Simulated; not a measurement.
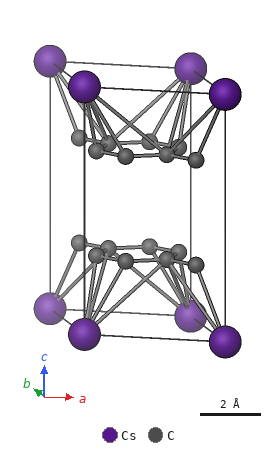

This is the input geometry for a relaxation of a crystal of CsC$_{16}$ (a generated structure, set up in P6/mmm) (coarse preliminary run). Style: ball-and-stick. Shown: the cell of the calculation, slightly off an axis.

Computed with DFT PBE+D3(BJ), scalar-relativistic, plane waves, PAW.

Input
```yaml
crystal:
  lattice:
    - [4.91203602, 0.0, 0.0]
    - [-2.45601801, 4.25394798, 0.0]
    - [0.0, 0.0, 8.42661165]
  atoms:
    - { symbol: Cs, position: [0.0, 0.0, 0.0] }
    - { symbol: C, position: [0.33333333, 0.16666667, 0.71182891] }
    - { symbol: C, position: [0.33333333, 0.66666667, 0.71182891] }
    - { symbol: C, position: [0.83333333, 0.16666667, 0.71182891] }
    - { symbol: C, position: [0.83333333, 0.66666667, 0.71182891] }
    - { symbol: C, position: [0.16666667, 0.33333333, 0.71182891] }
    - { symbol: C, position: [0.16666667, 0.83333333, 0.71182891] }
    - { symbol: C, position: [0.66666667, 0.33333333, 0.71182891] }
    - { symbol: C, position: [0.66666667, 0.83333333, 0.71182891] }
    - { symbol: C, position: [0.33333333, 0.16666667, 0.28817109] }
    - { symbol: C, position: [0.33333333, 0.66666667, 0.28817109] }
    - { symbol: C, position: [0.83333333, 0.16666667, 0.28817109] }
    - { symbol: C, position: [0.83333333, 0.66666667, 0.28817109] }
    - { symbol: C, position: [0.16666667, 0.33333333, 0.28817109] }
    - { symbol: C, position: [0.16666667, 0.83333333, 0.28817109] }
    - { symbol: C, position: [0.66666667, 0.33333333, 0.28817109] }
    - { symbol: C, position: [0.66666667, 0.83333333, 0.28817109] }
basis:
  ecutwfc: 420
kpoints:
  mp_grid: { grid: [6, 6, 2] }
hamiltonian:
  xc: pbe
  dispersion: d3bj
scf:
  occupations: { method: gaussian, width: 0.1 }
  lower_state_search: "off"
output:
  forces: true
  stress: true
  eigenvalues: true
relax:
  adjacent_minimum: "off"
  f_tol: 0.04
  max_steps: 70
  cell: { stress_tol: 0.4 }
```

Command:
```bash
dft run input.yaml --threads 1 --pin off --max-ram 2560MiB --backend cpu --events-out ev --progress --plain --runs-dir out
```

Predict the outcome.

Answer. The largest moves relative to the cell, 0.30 Å, are those of 12 atoms (C2, C4, C5, C6 and others). C13 goes along +c. Cs stays in place. The volume changes by +12.2 %, with a = b 4.912 → 4.945 Å (+0.7 %), c 8.427 → 9.329 Å (+10.7 %). Some distances before and after: Cs1–C10 2.812 → 3.309 Å, Cs1–C11 3.734 → 4.119 Å, C10–C14 1.418 → 1.427 Å. Among the angles between lasting bonds that change: Cs1–C5–C8 120.3° → 114.9°, Cs1–C5–C7 75.4° → 77.5°. The space group stays P6/mmm (No. 191). The energy falls by 1.889 eV per cell of the calculation in 5 accepted moves (7 points after the start). Largest force component: 0.81 eV/Å at the start, 0.012 eV/Å at the end. The pressure goes from 10.91 to 0.15 GPa. At 2 points the geometry stayed and the basis and grid were re-selected for the new cell (energy shift of 0.116 eV per cell of the calculation at most each time).

The structure at the end:

```xyz
17
Lattice="4.9445 0.0000 0.0000 -2.4723 4.2821 0.0000 0.0000 0.0000 9.3293" Properties=species:S:1:pos:R:3 pbc="T T T"
Cs    0.0000    0.0000    9.3293
C     1.2359    0.7136    6.3442
C     0.0000    2.8547    6.3605
C     3.7086    0.7136    6.3442
C     2.4723    2.8550    6.3442
C     0.0000    1.4271    6.3442
C    -1.2363    3.5685    6.3442
C     2.4723    1.4274    6.3605
C     1.2363    3.5685    6.3442
C     1.2359    0.7136    2.9851
C     0.0000    2.8547    2.9688
C     3.7086    0.7136    2.9851
C     2.4723    2.8550    2.9851
C     0.0000    1.4271    2.9851
C    -1.2363    3.5685    2.9851
C     2.4723    1.4274    2.9688
C     1.2363    3.5685    2.9851
```

After the run, drawn alike:

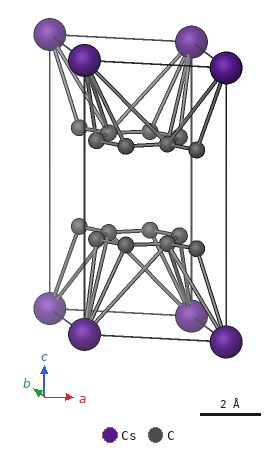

Limits of the set-up: the k-point mesh may be coarse for a cell with partly filled bands.

Cost: the PBE+D3(BJ) cell relaxation behind this (17 atoms in its input) took 69 s of wall time on one thread of Arm Neoverse V2, with a peak memory of 0.48 GiB. The host was shared with other jobs. The program was a development build.
